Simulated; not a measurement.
**Single-point calculation of Hf2Nb**

- system: Hf2Nb (Fd-3m, 6 atoms in the cell)
- method: DFT PBE, scalar-relativistic, plane waves, PAW, no spin polarisation

The structure was made by swapping elements on the sites of another compound; it need not be a known phase. It belongs to a series of runs on one base structure; here: cubic Laves (C15) type (Fd-3m, No. 227); cell x1.

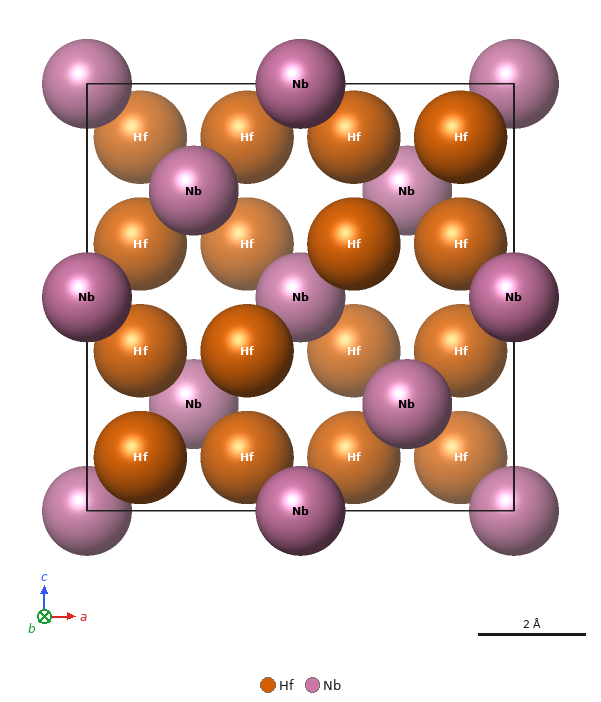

**Figure 1.** The structure as given in the input (spheres-only view of the cell 4 times as large as that of the calculation, set on its symmetry axes, along the b axis).

## Results in brief

- outcome: converged
- space group (tolerance 0.01 Å): Fd-3m (227)
- electrons treated: 130
- free energy: −71986.8847 eV
- Fermi energy: 18.326 eV
- gap on the k-point mesh: none (metallic)
- pressure: 0.05 GPa
- largest force (length of the vector): under 0.001 eV/Å
- hardware: 1 thread of Intel Xeon (Granite Rapids), 192 GiB of memory available, shared host
- wall time: 4.7 s
- peak memory: 0.52 GiB

## Remarks

Spin–orbit coupling is left out, which matters for Hf.

## The input
```yaml
crystal:
  lattice:
    - [0.0, 4.0022120456, 4.0022120456]
    - [4.0022120456, 0.0, 4.0022120456]
    - [4.0022120456, 4.0022120456, 0.0]
  atoms:
    - { symbol: Hf, position: [0.125, 0.125, 0.125] }
    - { symbol: Hf, position: [0.625, 0.125, 0.125] }
    - { symbol: Hf, position: [0.125, 0.125, 0.625] }
    - { symbol: Hf, position: [0.125, 0.625, 0.125] }
    - { symbol: Nb, position: [0.5, 0.5, 0.5] }
    - { symbol: Nb, position: [0.75, 0.75, 0.75] }
basis:
  ecutwfc: 420
kpoints:
  mp_grid: { grid: [6, 6, 6] }
hamiltonian:
  xc: pbe
scf:
  occupations: { method: gaussian, width: 0.1 }
output:
  forces: true
  stress: true
  eigenvalues: true
```

Command:
```bash
dft run input.yaml --threads 1 --pin off --max-ram 2560MiB --backend cpu --events-out ev --progress --plain --runs-dir out
```

## The program's output
```
Engine: dft, x86_64-unknown-linux-gnu
Pseudopotentials: kind: paw
Pseudopotential: Hf, paw, valence charge 26, recommended cutoff 420 eV (normal), Hf.paw
Pseudopotential: Nb, paw, valence charge 13, recommended cutoff 420 eV (normal), Nb.paw
Functional definition: PBE
  parameter kappa = 0.804
  parameter beta = 0.06672455060314922
  exchange = pbe_x(kappa = kappa, mu = beta*pi^2/3)
  correlation = pbe_c(beta = beta)
Crystal: 6 atoms, lattice volume = 128.212 Å³
Basis set: ecut = 420 eV, 2445 PW (Γ), exchange–correlation on 80×80×80 points (8 copies of the dense FFT grid, shifted against one another)
Bands: 78, of which v1, the nominal top of the filled ones, is band 65 counted from 1 (64 counted from 0)
Symmetry: 48 space group operations
Space group: Fd-3m (ITA 227), of the structure as read, at distance tolerance 5.0e-5 Å
k-points: 16 of 216
Non-local potential: Hf, projectors of the file, l = 0: 3, l = 1: 2, l = 2: 2, l = 3: 3
Non-local potential: Nb, projectors of the file, l = 0: 3, l = 1: 2, l = 2: 2, l = 3: 1
PAW form: soft (Blöchl's): semilocal exchange-correlation on the pseudo side does not see the compensation charge
PAW one-centre angular grid: Hf, 590 points (default); XC on 64 Gauss nodes
PAW one-centre angular grid: Nb, 590 points (default); XC on 64 Gauss nodes
Initial density: superposition of atomic densities (neutral atoms: chi_scale 0, normalization atom), corrected by the library's trained network
Initial wavefunctions: pseudopotential atomic-orbital guess
Functional: x = pbe(κ = 0.804, μ = 0.2195149727645171), c = pbe(β = 0.06672455060314922)
SCF iter   1: F=—  HF=-71986.930921 eV  |F-HF|=—  |Δ(HF+E_count)|=         —  Δρ=9.55e-3  dr2=4.93e-1  ethr=1.77e-3  ⟨swp⟩=4.2  Hψ=3597  notcnv=0  defer=6
preconditioner: auto → Kerker (q_TF=auto, 2.735 Å⁻¹)  [metal: Δε(μ)=0.009 eV  Ē_g=17.006 eV  σ=0.100 eV  W_gap=0.05  n_scr=58 (ndim 8)  ℏωp=35.6 eV  f_vac=0.000  D(μ)=13.03/eV (n_scr^D=168)]
SCF iter   2: F=—  HF=-71986.897908 eV  |F-HF|=—  |Δ(HF+E_count)|=   3.30e-2  Δρ=5.05e-3  dr2=1.34e-1  ethr=3.79e-4  ⟨swp⟩=1.0  Hψ=1440  notcnv=0  defer=7
SCF iter   3: F=—  HF=-71986.885249 eV  |F-HF|=—  |Δ(HF+E_count)|=   1.27e-2  Δρ=1.09e-3  dr2=1.53e-3  ethr=1.03e-4  ⟨swp⟩=1.9  Hψ=1259  notcnv=0  defer=7
SCF iter   4: F=—  HF=-71986.884904 eV  |F-HF|=—  |Δ(HF+E_count)|=   3.45e-4  Δρ=7.11e-4  dr2=4.31e-4  ethr=1.18e-6  ⟨swp⟩=2.0  Hψ=2220  notcnv=0  defer=7
SCF iter   5: F=—  HF=-71986.884696 eV  |F-HF|=—  |Δ(HF+E_count)|=   2.08e-4  Δρ=2.65e-4  dr2=6.94e-5  ethr=3.31e-7  ⟨swp⟩=2.0  Hψ=1629  notcnv=0  defer=7
SCF iter   6: F=—  HF=-71986.884693 eV  |F-HF|=—  |Δ(HF+E_count)|=   2.53e-6  Δρ=4.71e-5  dr2=2.76e-6  ethr=5.34e-8  ⟨swp⟩=2.2  Hψ=2039  notcnv=0  defer=7
SCF iter   7: F=—  HF=-71986.884693 eV  |F-HF|=—  |Δ(HF+E_count)|=   7.36e-7  Δρ=8.18e-6  dr2=1.05e-7  ethr=2.12e-9  ⟨swp⟩=2.0  Hψ=2184  notcnv=0  defer=7
SCF iter   8: F=-71986.884693 eV  HF=-71986.884693 eV  |F-HF|=3.64e-10  |Δ(HF+E_count)|=   8.58e-8  Δρ=2.05e-6  dr2=4.00e-9  ethr=7.69e-11  ⟨swp⟩=8.9  Hψ=4901  notcnv=0
SCF 1 converged in 8 iterations: F = -71986.884693 eV  dr2 = 4.00e-9
  greatest PAW one-centre occupation: 0.998 electrons in one spin orbital (limit 2), on the Hf atom at site 3 (counted from 0), in its partial waves of l = 0
```

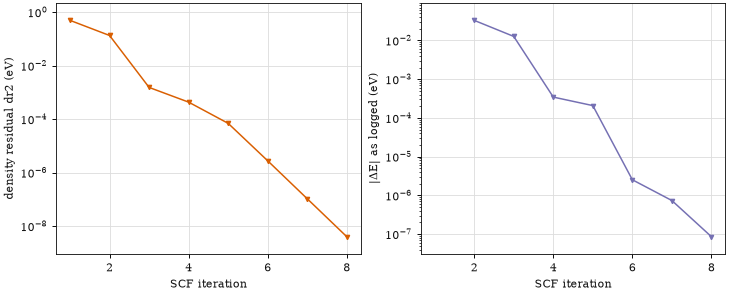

**Figure 2.** Convergence of the self-consistent field: density residual dr2 and size of the energy change against the SCF iteration. The residual falls at every step.

```
SCF converged after 8 iterations
Free energy (F): -71986.884693 eV
Harris-Foulkes:  -71986.884693 eV  (|F-HF|=3.64e-10)
Internal energy: -71986.818510 eV  (E = F + TS)
E sigma→0 (E₀):  -71986.851601 eV
Entropy (-TS):   -0.066182 eV (-11.030 meV/atom)
Fermi energy:    18.326115 eV
--- Per-component energies (eV) ---
  E_band       = -72.007081
  E_kinetic    = 2492.451884
  E_local      = -24666.280979  (includes V_loc(G=0)·N_el)
  E_nonlocal   = -4736.727666
  E_hartree    = 11434.721167
  E_xc         = -1552.936119
  E_vxc        = -1492.400095  (∫ρ·V_xc dr)
  E_paw        = -33862.346792  (= ΣΔE_a)
  E_vpaw       = 5461.515144  (= ΣTr[D̂ρ^β])
  E_aug_tail   = 0.000009  (compensation charges beyond the density's cutoff)
  E_ewald      = -21095.700015
  E_smearing   = -0.066182  (= −TS)
  E_closure    = -0.000000  (closes the sum)
  Σ components = -71986.884693   (vs F -71986.884693, Δ=0.00e0)
--- Forces (eV/Å), atoms counted from 1 ---
  atom   1  Hf     0.00000000    -0.00000000    -0.00000000
  atom   2  Hf     0.00000000    -0.00000000     0.00000000
  atom   3  Hf     0.00000000    -0.00000000    -0.00000000
  atom   4  Hf     0.00000000    -0.00000000     0.00000000
  atom   5  Nb     0.00000000     0.00000000    -0.00000000
  atom   6  Nb     0.00000000    -0.00000000    -0.00000000
  max |Σ_I F_I| component: 9.25e-18 eV/Å
--- Stress (GPa, compression-positive) ---
        0.051129       0.000000       0.000000
       -0.000000       0.051129       0.000000
       -0.000000       0.000000       0.051129
  P = ⅓ Tr σ = 0.0511 GPa (0.511 kbar)
--- Band table (eV; the first three rows and the last of 16) ---
  k-point 0: bands = ["-42.8982", "-42.7276", "-42.7276", "-42.7276", "-36.3556", "-36.3375", "-12.8859", "-12.3806", "-12.3806", "-12.3806", "-12.3778", "-12.3778", "-12.3778", "-11.9269", "-11.9269", "-11.9269", "-11.7151", "-11.7151", "-11.0680", "-11.0680", "-11.0680", "-10.9179", "-10.9179", "-10.9179", "7.1270", "7.1662", "7.1662", "7.1689", "7.1689", "7.1689", "7.1979", "7.1979", "7.1979", "7.2538", "7.2563", "7.2563", "7.2563", "7.2678", "7.2678", "7.2678", "7.2741", "7.2741", "7.2946", "7.2946", "7.2946", "7.2967", "7.2967", "7.2967", "7.3071", "7.3159", "7.3159", "7.3159", "11.7654", "14.4928", "15.6766", "15.6766", "15.6766", "16.8287", "16.8287", "16.8287", "17.7822", "17.7822", "17.9816", "17.9816", "18.4452", "18.4452", "18.4452", "19.8836", "19.8836", "19.8836", "20.2376", "20.2376", "21.4967", "23.1891", "23.1891", "23.1891", "23.4781", "23.4781"]
  k-point 1: bands = ["-42.8899", "-42.7361", "-42.7276", "-42.7276", "-36.3548", "-36.3384", "-12.8154", "-12.4092", "-12.4026", "-12.4026", "-12.3521", "-12.3521", "-12.3293", "-11.9263", "-11.9033", "-11.9033", "-11.6902", "-11.6902", "-11.1132", "-11.1132", "-11.0679", "-11.0331", "-10.9314", "-10.9314", "7.1324", "7.1690", "7.1691", "7.1691", "7.1747", "7.1747", "7.1965", "7.2010", "7.2010", "7.2554", "7.2554", "7.2558", "7.2584", "7.2594", "7.2673", "7.2673", "7.2714", "7.2714", "7.2917", "7.2919", "7.2919", "7.2939", "7.2939", "7.2955", "7.3056", "7.3073", "7.3073", "7.3155", "12.0683", "14.7037", "15.7665", "15.7722", "15.7722", "16.4596", "16.9351", "16.9351", "17.8852", "17.8852", "18.0815", "18.0815", "18.2842", "18.4029", "18.4029", "19.8710", "19.8710", "19.9231", "20.1651", "20.1651", "21.2240", "23.0548", "23.0548", "23.0784", "23.1874", "23.1937"]
  k-point 2: bands = ["-42.8696", "-42.7569", "-42.7276", "-42.7276", "-36.3527", "-36.3406", "-12.6616", "-12.4230", "-12.4230", "-12.3922", "-12.3253", "-12.3253", "-12.3061", "-11.8741", "-11.8565", "-11.8565", "-11.6023", "-11.6023", "-11.3269", "-11.2515", "-11.2515", "-11.0677", "-10.9471", "-10.9471", "7.1447", "7.1701", "7.1737", "7.1737", "7.1909", "7.1909", "7.1952", "7.2117", "7.2117", "7.2361", "7.2496", "7.2496", "7.2612", "7.2612", "7.2613", "7.2679", "7.2683", "7.2683", "7.2773", "7.2773", "7.2849", "7.2899", "7.2899", "7.2901", "7.2971", "7.2971", "7.3031", "7.3151", "12.8619", "14.9069", "15.7709", "15.9692", "15.9692", "16.2251", "17.2433", "17.2433", "17.8869", "17.8869", "18.0677", "18.2719", "18.2719", "18.4640", "18.4640", "19.7344", "19.7344", "19.9133", "20.0147", "20.2668", "20.2668", "22.0434", "22.2064", "22.2064", "22.8781", "23.0725"]
  k-point 15: bands = ["-42.8135", "-42.8135", "-42.7277", "-42.7277", "-36.3467", "-36.3467", "-12.4216", "-12.4216", "-12.3653", "-12.3653", "-12.3082", "-12.3082", "-12.1790", "-12.1790", "-11.7040", "-11.7040", "-11.5059", "-11.5059", "-11.4711", "-11.4711", "-11.2629", "-11.2629", "-11.0444", "-11.0444", "7.1748", "7.1748", "7.1833", "7.1833", "7.1999", "7.1999", "7.2098", "7.2098", "7.2279", "7.2279", "7.2395", "7.2395", "7.2423", "7.2423", "7.2686", "7.2686", "7.2694", "7.2694", "7.2711", "7.2711", "7.2789", "7.2789", "7.2803", "7.2803", "7.2915", "7.2915", "7.2954", "7.2954", "14.7438", "14.7438", "15.6891", "15.6891", "16.9535", "16.9535", "17.2157", "17.2157", "17.6207", "17.6207", "17.8187", "17.8187", "18.2908", "18.2908", "18.6936", "18.6936", "19.5627", "19.5627", "20.5232", "20.5232", "21.0158", "21.0158", "21.5998", "21.5998", "22.0451", "22.0451"]
```

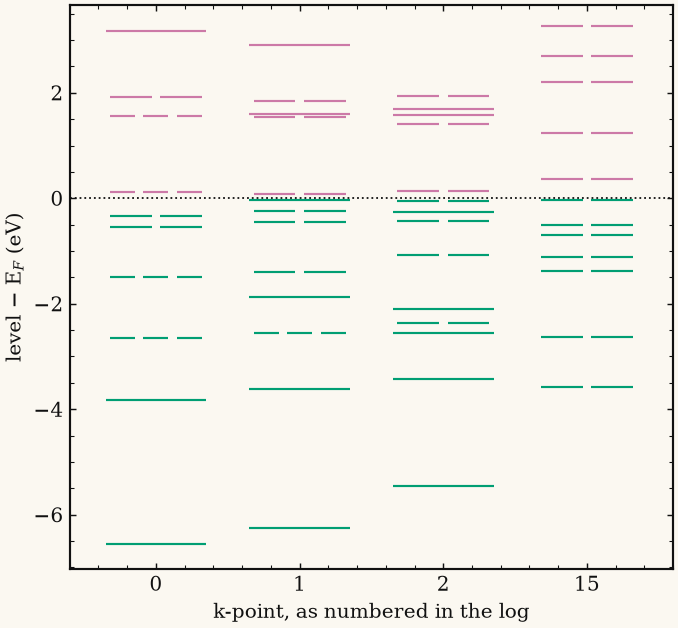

**Figure 3.** Kohn–Sham levels near the Fermi level (dotted) at the few k-points that the log prints; levels within 0.02 eV of each other stand side by side. The system is metallic on the full mesh.
